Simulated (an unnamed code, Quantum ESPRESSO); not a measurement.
# Mode couplings of Fe (Im-3m) in a second program

What λ does ph.x give for Fe (Im-3m), and how does it hang on the broadening?

Calculated with the unnamed code and Quantum ESPRESSO 7.5; DFT PBE, scalar-relativistic, plane waves, PAW, in the first sound run; inputs show where later runs differ.

### 1. The starting structure

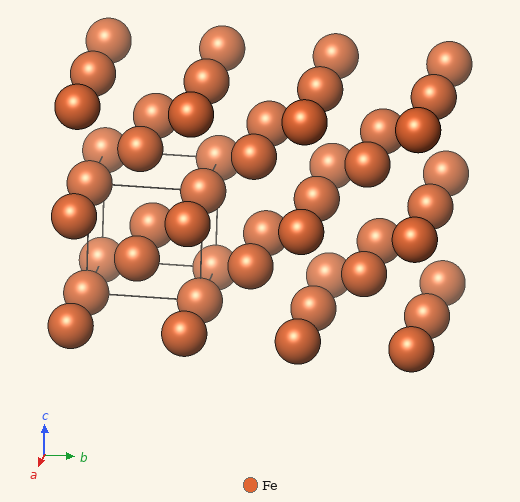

Start, viewed slightly off an axis; iron orange. 2×3×2 cells are drawn. This picture shows the conventional cell, with its axes. Some periodic images of atoms are drawn too.

### 2. Relaxing cell and atoms

The structure is brought to rest under this functional.

File input.yaml:

```yaml
crystal:
  lattice:
    - [-1.443, 1.443, 1.443]
    - [1.443, -1.443, 1.443]
    - [1.443, 1.443, -1.443]
  atoms:
    - { symbol: Fe, position: [0.0, 0.0, 0.0], spin: 2.66 }
kpoints:
  mp_grid: { grid: [14, 14, 14] }
hamiltonian:
  xc: pbe
scf:
  occupations: { method: gaussian, width: 0.1 }
output:
  forces: true
  stress: true
  eigenvalues: true
  populations: true
magnetization:
  spin_polarized: true
relax:
  adjacent_minimum: "off"
  f_tol: 0.005
  max_steps: 80
  cell: { stress_tol: 0.05 }
```

Run with:

```sh
dft run input.yaml --threads 4 --pin off --max-ram 8192MiB --backend cpu --events-out ev --progress --plain --runs-dir out
```

Numbers of over 12 decimals in the logs are rounded to 6 here.

Log:

```text
[the first part of the log is left out]
  E_vxc        = -151.887745  (∫ρ·V_xc dr)
  E_paw        = -1366.238076  (= ΣΔE_a)
  E_vpaw       = -298.742258  (= ΣTr[D̂ρ^β])
  E_aug_tail   = 0.000992  (compensation charges beyond the density's cutoff)
  E_ewald      = -2368.947794
  E_smearing   = -0.003834  (= −TS)
  E_closure    = 0.000000  (closes the sum)
  Σ components = -4480.489189   (vs F -4480.489189, Δ=0.00e0)
--- Forces (eV/Å), atoms counted from 1 ---
  atom   1  Fe    -0.00000000     0.00000000    -0.00000000
  max |Σ_I F_I| component: 2.05e-32 eV/Å
--- Stress (GPa, compression-positive) ---
        0.045426      -0.000000      -0.000000
       -0.000000       0.045426      -0.000000
        0.000000       0.000000       0.045426
  P = ⅓ Tr σ = 0.0454 GPa (0.454 kbar)
--- Band table (eV; the first three rows and the last of 208) ---
  k-point 0 ↑: bands = ["-69.5164", "-35.3093", "-35.3093", "-35.3093", "10.0125", "16.2608", "16.2608", "16.2608", "17.4795", "17.4795", "42.9159", "42.9159", "42.9159", "48.3938"]
  k-point 1 ↑: bands = ["-69.5124", "-35.3303", "-35.3162", "-35.3093", "10.2248", "16.2024", "16.2552", "16.3751", "17.4223", "17.4843", "41.7285", "42.6519", "42.8224", "47.6258"]
  k-point 2 ↑: bands = ["-69.5014", "-35.3888", "-35.3357", "-35.3093", "10.8388", "16.0415", "16.2109", "16.7041", "17.3156", "17.5000", "39.0796", "41.6661", "42.6033", "45.9166"]
  k-point 103 ↓: bands = ["-66.7415", "-33.0530", "-33.0530", "-33.0530", "15.4979", "15.4979", "20.8867", "20.8867", "20.8867", "28.6581", "28.6581", "28.6581", "35.2623", "35.2623"]
--- Relaxed structure (4 steps of the walk, 4 accepted, 1 SCFs on fresh bases) ---
  F+E_penalty+E_count = -4480.48918880 eV   max|allowed force component| = 0.000e0 eV/Å   (the final SCF, on the basis selected at the relaxed cell)
  cell:  # Å, volume = 11.3506 Å³
    - [-1.415749, 1.415749, 1.415749]
    - [1.415749, -1.415749, 1.415749]
    - [1.415749, 1.415749, -1.415749]
  atoms:
    - { symbol: Fe, position: [0.0, 0.0, 0.0] }
--- Löwdin populations: 1 site ---
  site symbol       q [e]    m [muB]
     0     Fe     15.7816     2.2452
  spilling = 0.013652 (of n_electrons = 16.000000)
```

Wall time 5.6 s (4 threads of Arm Neoverse V1, shared host); peak memory 0.31 GiB.

Relaxation path:

| step | energy less that of the first step (eV) | largest force component (eV/Å) | pressure (GPa) | volume (Å³) |
| --- | --- | --- | --- | --- |
| 1 | 0.0000 | 0.0000 | -9.90 | 12.02 |
| 2 | -0.0195 | 0.0000 | -3.98 | 11.58 |
| 3 | -0.0225 | 0.0000 | 0.76 | 11.31 |
| 4 | -0.0226 | 0.0000 | 0.02 | 11.35 |
| 5 | -0.0222 | 0.0000 | 0.05 | 11.35 |

The log counts 1 steps on a newly chosen plane-wave basis, not all of them marked here; energy and pressure can jump at such steps.

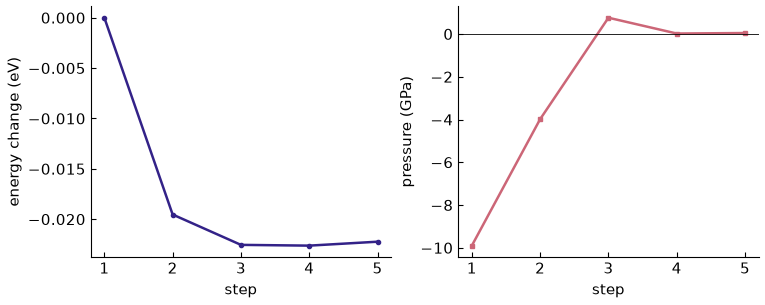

Energy and pressure along the relaxation.

```csv
"conventional cell, symmetrised",before,after,change
a (Å),2.886,2.831,-1.9 %
b (Å),2.886,2.831,-1.9 %
c (Å),2.886,2.831,-1.9 %
volume (Å³/atom),12.02,11.35,-5.6 %
```

The relaxed structure:

```xyz
1
Lattice="-1.4157 1.4157 1.4157 1.4157 -1.4157 1.4157 1.4157 1.4157 -1.4157" Properties=species:S:1:pos:R:3 pbc="T T T"
Fe    0.0000    0.0000    0.0000
```

This step gave:

* magnetization: 2.181 μB
* absolute magnetization: 2.288 μB
* site moments: 2.222 μB
* pressure: 0.04543 GPa
* volume per atom: 11.35 Å³
* metallic on mesh: yes
* gap on the k-mesh: 0 eV

The largest force is now zero by symmetry and the largest stress component 0.045 GPa.

### 3. Ground state with pw.x

ph.x needs a tightly converged ground state on the same k mesh; the cell is that of the step before.

This step: DFT PBE, scalar-relativistic, plane waves, GBRV ultrasoft pseudopotentials (Quantum ESPRESSO 7.5).

File pw.in:

```
 &control
    calculation='scf',
    prefix='x',
    outdir='./tmp',
    pseudo_dir='./pseudo',
    tprnfor=.true.,
    tstress=.true.,
 /
 &system
    ibrav=0,
    nat=1,
    ntyp=1,
    ecutwfc=52.0,
    ecutrho=416.0,
    occupations='smearing',
    smearing='fd',
    degauss=0.00734986,
    nbnd=15,
    nspin=2,
    starting_magnetization(1)=0.152,
 /
 &electrons
    conv_thr=1.0d-11,
    mixing_beta=0.5,
 /
ATOMIC_SPECIES
 Fe     55.8450  Fe.upf
CELL_PARAMETERS angstrom
    -1.415748791    1.415748791    1.415748791
     1.415748791   -1.415748791    1.415748791
     1.415748791    1.415748791   -1.415748791
ATOMIC_POSITIONS crystal
 Fe     0.000000000   0.000000000   0.000000000
K_POINTS automatic
 15 15 15 0 0 0
```

Run with:

```sh
OMP_NUM_THREADS=1 mpirun -n 4 pw.x -nk 4 -in pw.in > pw.x.log
```

Log:

```text
Program PWSCF v.7.5

     This program is part of the open-source Quantum ESPRESSO suite
     for quantum simulation of materials; please cite
         "P. Giannozzi et al., J. Phys.:Condens. Matter 21 395502 (2009);
         "P. Giannozzi et al., J. Phys.:Condens. Matter 29 465901 (2017);
         "P. Giannozzi et al., J. Chem. Phys. 152 154105 (2020);
     in publications or presentations arising from this work. More details at

     Message from routine setup:
     using ibrav=0 with symmetry is DISCOURAGED, use correct ibrav instead

     G-vector sticks info
     --------------------
     sticks:   dense  smooth     PW     G-vecs:    dense   smooth      PW
     Sum         661     337    117                10889     3925     791

     Using Slab Decomposition

     bravais-lattice index     =            0
     lattice parameter (alat)  =       4.6339  a.u.
     unit-cell volume          =      76.5976 (a.u.)^3
     number of atoms/cell      =            1
     number of atomic types    =            1
     number of electrons       =        16.00
     number of Kohn-Sham states=           15
     kinetic-energy cutoff     =      52.0000  Ry
     charge density cutoff     =     416.0000  Ry
     scf convergence threshold =      1.0E-11
     mixing beta               =       0.5000
     number of iterations used =            8  plain     mixing
     Exchange-correlation=  SLA  PW   PBX  PBC
                           (   1   4   3   4   0   0   0)

     celldm(1)=   4.633890  celldm(2)=   0.000000  celldm(3)=   0.000000
     celldm(4)=   0.000000  celldm(5)=   0.000000  celldm(6)=   0.000000

     crystal axes: (cart. coord. in units of alat)
               a(1) = (  -0.577350   0.577350   0.577350 )
               a(2) = (   0.577350  -0.577350   0.577350 )
               a(3) = (   0.577350   0.577350  -0.577350 )

     reciprocal axes: (cart. coord. in units 2 pi/alat)
               b(1) = ( -0.000000  0.866025  0.866025 )
               b(2) = (  0.866025 -0.000000  0.866025 )
               b(3) = (  0.866025  0.866025  0.000000 )

     PseudoPot. # 1 for Fe read from file:
     ./pseudo/Fe.upf
     Pseudo is Ultrasoft + core correction, Zval = 16.0
     Using radial grid of  861 points,  6 beta functions with:
                l(1) =   0
                l(2) =   0
                l(3) =   1
                l(4) =   1
                l(5) =   2
                l(6) =   2
     Q(r) pseudized with  8 coefficients,  rinner =    1.000   1.000   1.000
                                                       1.000   1.000

     atomic species   valence    mass     pseudopotential
     Fe               16.00    55.84500     Fe( 1.00)

     Starting magnetic structure
     atomic species   magnetization
     Fe              0.152

     48 Sym. Ops., with inversion, found

   Cartesian axes

     site n.     atom                  positions (alat units)
         1        Fe     tau(   1) = (   0.0000000   0.0000000   0.0000000  )

     number of k points=   120  Fermi-Dirac smearing, width (Ry)=  0.0073

     Number of k-points >= 100: set verbosity='high' to print them.

     Dense  grid:    10889 G-vectors     FFT dimensions: (  32,  32,  32)

     Smooth grid:     3925 G-vectors     FFT dimensions: (  24,  24,  24)

     Check: negative core charge=   -0.000045
     Generating pointlists ...
     new r_m :   0.4125 (alat units)  1.9115 (a.u.) for type    1

     Initial potential from superposition of free atoms

     starting charge      15.0000, renormalised to      16.0000
     Starting wfcs are   13 randomized atomic wfcs +    2 random wfcs

     Self-consistent Calculation

     iteration #  1     ecut=    52.00 Ry     beta= 0.50
     Davidson diagonalization with overlap
     ethr =  1.00E-02,  avg # of iterations =  4.3

     total energy              =    -249.38811113 Ry
     estimated scf accuracy    <       2.32319994 Ry

     total magnetization       =     1.81 Bohr mag/cell
     absolute magnetization    =     1.81 Bohr mag/cell

     iteration #  2     ecut=    52.00 Ry     beta= 0.50
     Davidson diagonalization with overlap
     ethr =  1.00E-02,  avg # of iterations =  2.0

     total energy              =    -249.99771650 Ry
     estimated scf accuracy    <       1.95706171 Ry

     total magnetization       =     2.34 Bohr mag/cell
     absolute magnetization    =     2.36 Bohr mag/cell

     iteration #  3     ecut=    52.00 Ry     beta= 0.50
     Davidson diagonalization with overlap
     ethr =  1.00E-02,  avg # of iterations =  1.4

     total energy              =    -250.34499323 Ry
     estimated scf accuracy    <       0.00807012 Ry

     total magnetization       =     2.15 Bohr mag/cell
     absolute magnetization    =     2.21 Bohr mag/cell

     iteration #  4     ecut=    52.00 Ry     beta= 0.50
     Davidson diagonalization with overlap
     ethr =  5.04E-05,  avg # of iterations =  2.3

     total energy              =    -250.34789745 Ry
     estimated scf accuracy    <       0.00122096 Ry

     total magnetization       =     2.19 Bohr mag/cell
     absolute magnetization    =     2.27 Bohr mag/cell

     iteration #  5     ecut=    52.00 Ry     beta= 0.50
     Davidson diagonalization with overlap
     ethr =  7.63E-06,  avg # of iterations =  2.1

     total energy              =    -250.34826738 Ry
     estimated scf accuracy    <       0.00086967 Ry

     total magnetization       =     2.19 Bohr mag/cell
     absolute magnetization    =     2.30 Bohr mag/cell

     iteration #  6     ecut=    52.00 Ry     beta= 0.50
     Davidson diagonalization with overlap
     ethr =  5.44E-06,  avg # of iterations =  1.4

     total energy              =    -250.34846757 Ry
     estimated scf accuracy    <       0.00001920 Ry

     total magnetization       =     2.21 Bohr mag/cell
     absolute magnetization    =     2.33 Bohr mag/cell

     iteration #  7     ecut=    52.00 Ry     beta= 0.50
     Davidson diagonalization with overlap
     ethr =  1.20E-07,  avg # of iterations =  1.8

     total energy              =    -250.34847317 Ry
     estimated scf accuracy    <       0.00001163 Ry

     total magnetization       =     2.21 Bohr mag/cell
     absolute magnetization    =     2.34 Bohr mag/cell

     iteration #  8     ecut=    52.00 Ry     beta= 0.50
     Davidson diagonalization with overlap
     ethr =  7.27E-08,  avg # of iterations =  1.5

     total energy              =    -250.34847761 Ry
     estimated scf accuracy    <       0.00000049 Ry

     total magnetization       =     2.22 Bohr mag/cell
     absolute magnetization    =     2.34 Bohr mag/cell

     iteration #  9     ecut=    52.00 Ry     beta= 0.50
     Davidson diagonalization with overlap
     ethr =  3.07E-09,  avg # of iterations =  1.5

     total energy              =    -250.34847791 Ry
     estimated scf accuracy    <       0.00000010 Ry

     total magnetization       =     2.22 Bohr mag/cell
     absolute magnetization    =     2.35 Bohr mag/cell

     iteration # 10     ecut=    52.00 Ry     beta= 0.50
     Davidson diagonalization with overlap
     ethr =  6.12E-10,  avg # of iterations =  1.5

     total energy              =    -250.34847797 Ry
     estimated scf accuracy    <          9.0E-10 Ry

     total magnetization       =     2.22 Bohr mag/cell
     absolute magnetization    =     2.35 Bohr mag/cell

     iteration # 11     ecut=    52.00 Ry     beta= 0.50
     Davidson diagonalization with overlap
     ethr =  5.61E-12,  avg # of iterations =  1.7

     total energy              =    -250.34847797 Ry
     estimated scf accuracy    <          1.4E-11 Ry

     total magnetization       =     2.22 Bohr mag/cell
     absolute magnetization    =     2.35 Bohr mag/cell

     iteration # 12     ecut=    52.00 Ry     beta= 0.50
     Davidson diagonalization with overlap
     ethr =  1.00E-13,  avg # of iterations =  1.9

     Magnetic moment per site  (integrated on atomic sphere of radius R)
     atom   1 (R=0.412)  charge= 14.3886  magn=  2.2721

     End of self-consistent calculation

     Number of k-points >= 100: set verbosity='high' to print the bands.

     the Fermi energy is    18.2366 ev

!    total energy              =    -250.34847797 Ry
     estimated scf accuracy    <          1.6E-12 Ry
     smearing contrib. (-TS)   =      -0.00218722 Ry
     internal energy E=F+TS    =    -250.34629075 Ry

     The total energy is F=E-TS. E is the sum of the following terms:
     one-electron contribution =    -113.29061920 Ry
     hartree contribution      =      66.28625423 Ry
     xc contribution           =     -29.22747439 Ry
     ewald contribution        =    -174.11445139 Ry

     total magnetization       =     2.22 Bohr mag/cell
     absolute magnetization    =     2.35 Bohr mag/cell

     convergence has been achieved in  12 iterations

     Forces acting on atoms (cartesian axes, Ry/au):

     atom    1 type  1   force =     0.00000000    0.00000000    0.00000000

     Total force =     0.000000     Total SCF correction =     0.000000

     Computing stress (Cartesian axis) and pressure

          total   stress  (Ry/bohr**3)                   (kbar)     P=        9.02
   0.00006129   0.00000000   0.00000000            9.02        0.00        0.00
   0.00000000   0.00006129  -0.00000000            0.00        9.02       -0.00
   0.00000000  -0.00000000   0.00006129            0.00       -0.00        9.02

     Writing all to output data dir ./tmp/x.save/ :
     XML data file, charge density, pseudopotentials, collected wavefunctions

   JOB DONE.
```

This step gave:

```yaml
pressure: 0.9020 GPa
magnetization: 2.22 μB
```

With these potentials, mesh and smearing the cell is at 0.90 GPa.

(Continued in part 2 of 2.)

[Logs are printed without paths, hosts, clocks, repeated set-up lines and the standing remarks that a program may print on its own settings, such as how far it seeks lower states.]

[Hosts, paths, dates, database ids (printed as entryN), source tags and the programs' standing remarks are cut or masked in the printed files.]
